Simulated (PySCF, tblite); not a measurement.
# C4H14B2FN: geometry, infrared bands and NMR shifts, part 2 of 2

tblite 0.8.0 and PySCF 2.14.0. Atoms count from 0. Earlier steps stand in the parts before.

## (4) Shielding tensors: PBE0/pcSseg-1

The job: settings as JSON, then the geometry in Å.

```
{"job": {"kind": "nmr", "xc": "PBE0", "basis": "pcSseg-1"}, "charge": 0, "multiplicity": 1}
B     -1.643394     1.523141     0.605742
C     -1.365659     0.284873    -0.298338
C     -0.080305    -0.563416    -0.198092
C      0.103912    -1.074997     1.236271
C     -0.275860    -1.791098    -1.103069
B      1.235104     0.256055    -0.742450
N      1.616524     1.433598     0.362439
F      0.957985     1.027510    -1.873303
H     -2.595809     2.166870     0.375971
H     -0.998738     1.848186     1.536027
H     -1.471431     0.589454    -1.345328
H     -2.228781    -0.379614    -0.143405
H      0.135616    -0.262993     1.959432
H      1.026953    -1.646261     1.316578
H     -0.721678    -1.729960     1.515136
H      0.588585    -2.448144    -1.042047
H     -1.160678    -2.360353    -0.814497
H     -0.386433    -1.477983    -2.138398
H      2.223718    -0.391631    -0.899201
H      0.739541     1.894452     0.599072
H      2.047611     1.034901     1.187727
H      2.242807     2.086795    -0.097116
```

Method: GIAO PBE0/pcSseg-1 NMR shielding, non-relativistic, gas phase.

Log:

```text
coarse grid: 17344 points
cycle   1  E = -364.5730403849  dE =  5.679e-01  |g| = 6.790e-01  |ddm| = 3.804e+00
cycle   2  E = -364.5283608320  dE =  4.468e-02  |g| = 8.933e-01  |ddm| = 1.851e+00
cycle   3  E = -364.6796107067  dE = -1.512e-01  |g| = 7.979e-02  |ddm| = 1.118e+00
cycle   4  E = -364.6805975422  dE = -9.868e-04  |g| = 3.560e-02  |ddm| = 8.940e-02
cycle   5  E = -364.6808474929  dE = -2.500e-04  |g| = 8.203e-03  |ddm| = 3.665e-02
cycle   6  E = -364.6808620997  dE = -1.461e-05  |g| = 2.512e-03  |ddm| = 1.035e-02
cycle   7  E = -364.6808634925  dE = -1.393e-06  |g| = 4.705e-04  |ddm| = 2.394e-03
final grid: 165056 points
cycle   8  E = -364.7268818091  dE = -9.996e-05  |g| = 9.908e-03  |ddm| = 4.703e-02
cycle   9  E = -364.7268739274  dE =  7.882e-06  |g| = 1.152e-02  |ddm| = 2.123e-02
cycle  10  E = -364.7269064287  dE = -3.250e-05  |g| = 8.536e-04  |ddm| = 1.120e-02
cycle  11  E = -364.7269065876  dE = -1.588e-07  |g| = 3.126e-04  |ddm| = 1.106e-03
cycle  12  E = -364.7269066072  dE = -1.960e-08  |g| = 9.228e-05  |ddm| = 3.211e-04
cycle  13  E = -364.7269066087  dE = -1.468e-09  |g| = 2.633e-05  |ddm| = 8.719e-05
cycle  14  E = -364.7269066088  dE = -1.205e-10  |g| = 5.236e-06  |ddm| = 2.879e-05
converged SCF energy = -364.7269066088

GIAO shielding tensors (ppm)
atom      isotropic    diamagn.    paramagn.     s11        s22        s33       span
  0 B        9.668     194.161    -184.493    -81.781    -19.298    130.084    211.865
  1 C      135.397     252.060    -116.662     89.601    155.246    161.345     71.743
  2 C      161.807     246.349     -84.542    155.677    162.439    167.306     11.629
  3 C      160.876     249.718     -88.842    145.034    151.513    186.080     41.046
  4 C      153.407     247.124     -93.717    130.188    145.358    184.674     54.486
  5 B       99.522     184.100     -84.578     87.959     99.154    111.455     23.495
  6 N      212.700     319.128    -106.428    200.991    211.029    226.079     25.088
  7 F      382.635     471.706     -89.071    327.524    355.505    464.876    137.352
  8 H       23.638      29.970      -6.332     16.415     27.189     27.309     10.893
  9 H       23.152      31.461      -8.310     12.585     26.997     29.874     17.289
 10 H       28.897      32.059      -3.162     23.992     28.588     34.110     10.118
 11 H       30.633      32.004      -1.371     26.013     29.713     36.172     10.159
 12 H       30.748      33.782      -3.034     25.922     29.578     36.745     10.823
 13 H       30.755      32.367      -1.612     27.472     27.978     36.814      9.342
 14 H       31.163      32.314      -1.151     27.248     28.975     37.266     10.018
 15 H       30.679      31.130      -0.451     26.450     28.269     37.319     10.868
 16 H       31.229      31.562      -0.334     28.006     28.784     36.897      8.891
 17 H       30.305      30.915      -0.611     26.257     28.260     36.398     10.141
 18 H       28.501      31.704      -3.203     26.986     27.772     30.745      3.759
 19 H       27.801      32.721      -4.920     20.881     26.814     35.708     14.827
 20 H       28.863      30.822      -1.959     22.141     26.961     37.486     15.345
 21 H       29.191      28.528       0.663     23.359     25.106     39.108     15.749
```

It took 42 s on 1 thread of Arm Neoverse V2, shared host; peak memory 1 GiB.

Shifts follow as δ = σ(reference) − σ, with reference shieldings (ppm) from runs at the same level and on the same kind of geometry: ¹H TMS 31.72, ¹³C TMS 186.9, ¹⁹F CFCl3 170.9, ¹⁵N NH3 267.7, ¹¹B BF3·OEt2 100.1. The references are single molecules in the gas phase, so shifts against H2O, NH3, PH3, H3PO4 or CFCl3 are not on the usual liquid scales and can be off by tens of ppm. Atoms listed in one row are averaged.

| atoms | environment | σ (ppm) | δ (ppm) | δ scaled to CDCl3 |
| --- | --- | --- | --- | --- |
| C1 | sp3 CH2 bonded to B | 135.4 | 51.5 | 48.4 |
| C4 | methyl carbon | 153.4 | 33.5 | 30.8 |
| C3 | methyl carbon | 160.9 | 26.0 | 23.5 |
| C2 | fully substituted sp3 carbon bonded to B | 161.8 | 25.1 | 22.6 |
| H8, H9 | hydrogen on a boron bonded to C | 23.39 | 8.32 | – |
| H18 | hydrogen on a boron bonded to C, F, N | 28.50 | 3.22 | – |
| H19, H20, H21 | hydrogen on a donor nitrogen of a Lewis adduct | 28.62 | 3.10 | – |
| H10 | hydrogen on an sp3 CH2 bonded to B | 28.90 | 2.82 | 2.76 |
| H11 | hydrogen on an sp3 CH2 bonded to B | 30.63 | 1.08 | 1.13 |
| H15, H16, H17 | hydrogen on a methyl carbon | 30.74 | 0.98 | 1.03 |
| H12, H13, H14 | hydrogen on a methyl carbon | 30.89 | 0.83 | 0.89 |
| B0 | boron bonded to C, 2 H | 9.7 | 90.4 | – |
| B5 | boron bonded to C, F, N, H | 99.5 | 0.5 | – |
| N6 | donor nitrogen of a Lewis adduct | 212.7 | 55.0 | – |
| F7 | fluorine bonded to B | 382.6 | -211.7 | – |

The scaled column applies a straight-line fit of computed shieldings to shifts measured in CDCl3, and one for carbons that bear F (root-mean-square error 0.16 ppm for H, 1.9 ppm for C).

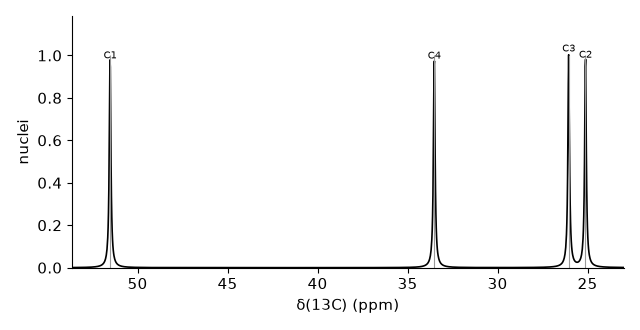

¹³C lines at the computed shifts, without couplings. Lines are broadened to a width of 0.11 ppm (Lorentzian).

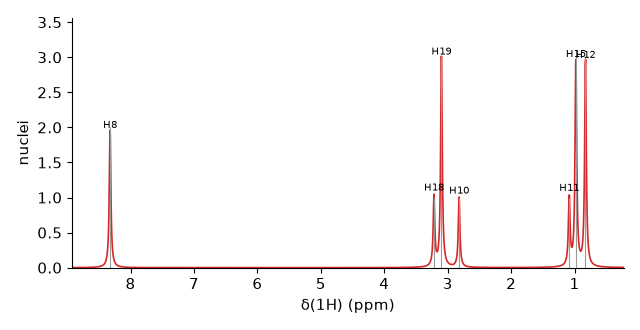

¹H lines at the computed shifts, without couplings. Lines are broadened to a width of 0.03 ppm (Lorentzian).

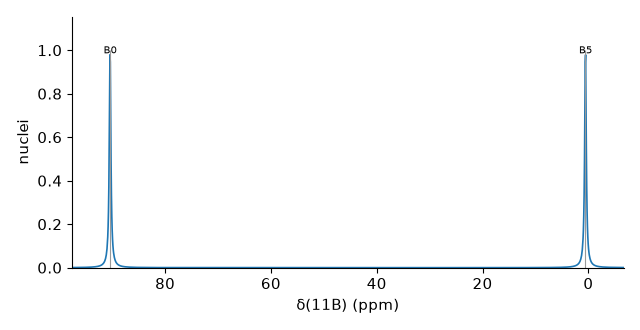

¹¹B lines at the computed shifts, without couplings. Lines are broadened to a width of 0.36 ppm (Lorentzian).

The run also stored atomic charges by several schemes (e):

| atoms | Mulliken | IAO | Hirshfeld | ESP fit |
| --- | --- | --- | --- | --- |
| B0 | 0.14 | 0.04 | 0.15 | 0.39 |
| C1 | -0.36 | -0.40 | -0.15 | -0.31 |
| C2 | -0.65 | -0.09 | -0.06 | 0.51 |
| C3 | -0.19 | -0.41 | -0.13 | -0.49 |
| C4 | -0.17 | -0.40 | -0.12 | -0.56 |
| B5 | 0.57 | 0.22 | 0.08 | 0.55 |
| N6 | -0.35 | -0.44 | -0.09 | -0.72 |
| F7 | -0.39 | -0.42 | -0.21 | -0.44 |

Hirshfeld charges:

B0 0.15; C1 -0.15; C2 -0.06; C3 -0.13; C4 -0.12; B5 0.08; N6 -0.09; F7 -0.21; H8 -0.06; H9 -0.06; H10 0.04; H11 0.05; H12 0.02; H13 0.03; H14 0.03; H15 0.03; H16 0.03; H17 0.04; H18 -0.11; H19 0.14; H20 0.17; H21 0.17

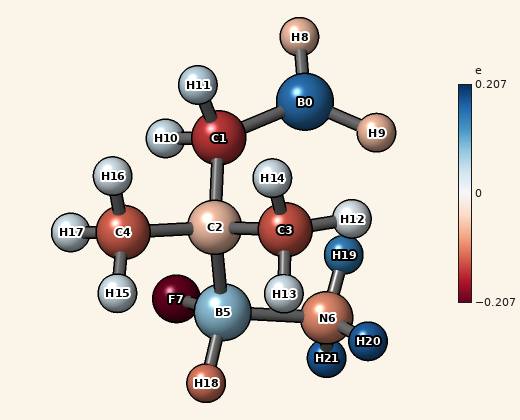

Hirshfeld charges, as colours on the atoms.

Mayer bond orders: B0–C1 1.07, C1–C2 0.98, C2–C3 1.01, C2–C4 1.05, C2–B5 0.83, B5–N6 0.57, B5–F7 0.95.

The fields below are evaluated on a grid from the run's orbitals.

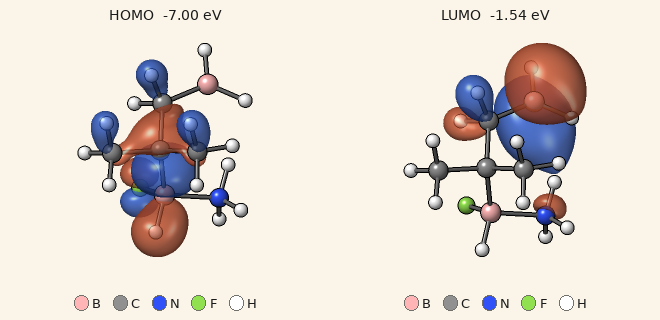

Frontier orbitals at PBE0/pcSseg-1; each surface holds 70 % of the orbital's density, blue and red mark the sign.

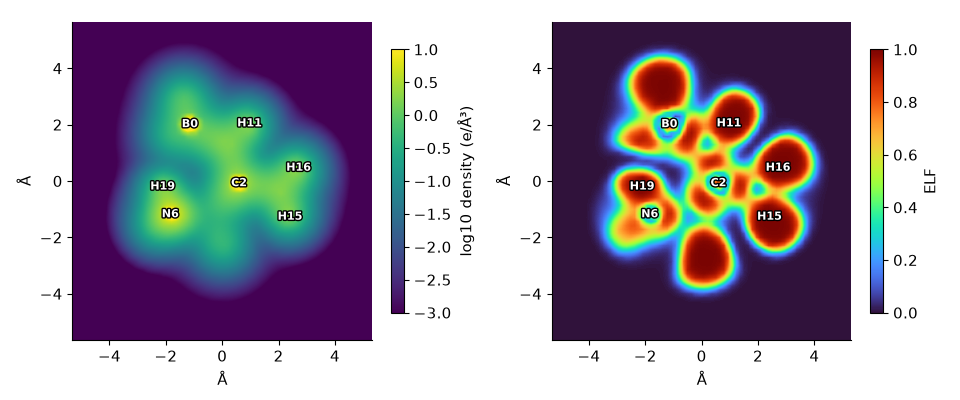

Density (left) and ELF (right) in a plane through or near 7 of the atoms.

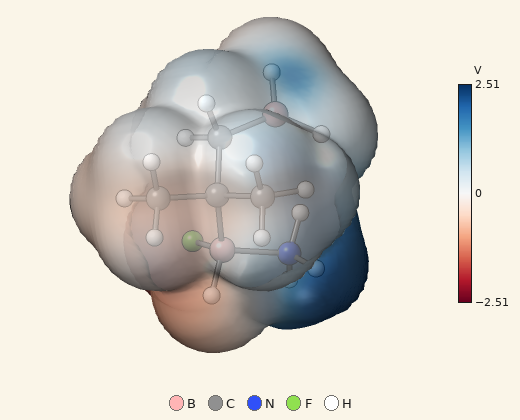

Electrostatic potential on the surface of density 0.002 e/bohr³; red is low, blue high. It runs from -1.70 V near F7 to 2.51 V near H20.

## (5) Outcome

This closing draws on all 2 parts.

| quantity | value |
| --- | --- |
| strongest single infrared mode (GFN2-xTB) | 2451 cm⁻¹, 240 km/mol |
| zero-point energy (GFN2-xTB) | 115.1 kcal/mol |
| ¹³C shifts against TMS (PBE0/pcSseg-1) | 51.5, 33.5, 26.0, 25.1 ppm |
| ¹H shifts against TMS (PBE0/pcSseg-1, means over atoms taken as alike) | 8.32, 3.22, 3.10, 2.82, 1.08, 0.98, 0.83 ppm |
| ¹¹B shifts against BF3·OEt2 (PBE0/pcSseg-1) | 90.4, 0.5 ppm |
| ¹⁵N shifts against NH3 (PBE0/pcSseg-1) | 55.0 ppm |
| ¹⁹F shifts against CFCl3 (PBE0/pcSseg-1) | -211.7 ppm |
| surface potential, least and greatest | -1.70 V and 2.51 V |

The optimisation took 257 steps and gained 1.444 eV; among the close pairs (by a distance rule), B5–N6 changed most, from 1.495 to 1.659 Å. All 60 modes are real, so the xTB geometry is a minimum. The strongest single mode, at 2451 cm⁻¹, moves mainly H18. GFN2-xTB is a fitted tight-binding method: band positions and strengths are rough. Its intensities can rank the bands wrongly. At PBE0/pcSseg-1: The largest span, 212 ppm, is at B0, where the paramagnetic term is -184 ppm. At PBE0/pcSseg-1, counted by nearest atom on the grid, the HOMO lies on C2 29 %; B5 18 %, the LUMO on B0 47 %; H8, H9 about 13 % each.
